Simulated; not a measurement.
```xyz
5
charge 1, multiplicity 1
F     0.8640   -0.9998    0.5966
C     0.0772    0.3254    0.8121
Si   -0.2112   -0.5667   -0.8015
H    -0.5429    0.1583    1.6914
H     0.8337    1.1004    0.9245
```

What structure does this define?

The species is CH₂FSi⁺. The point group is Cs.

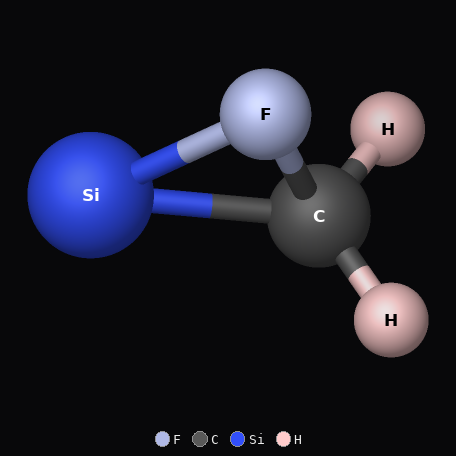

Figure made from data computed with an electronic-structure code.

Cost: the PBE-D4/def2-TZVPP run behind this (5 atoms in its input) took 0.75 s on 2 threads of Intel Xeon 6975P-C. The host was shared, so the time is rough. The program was a development build.
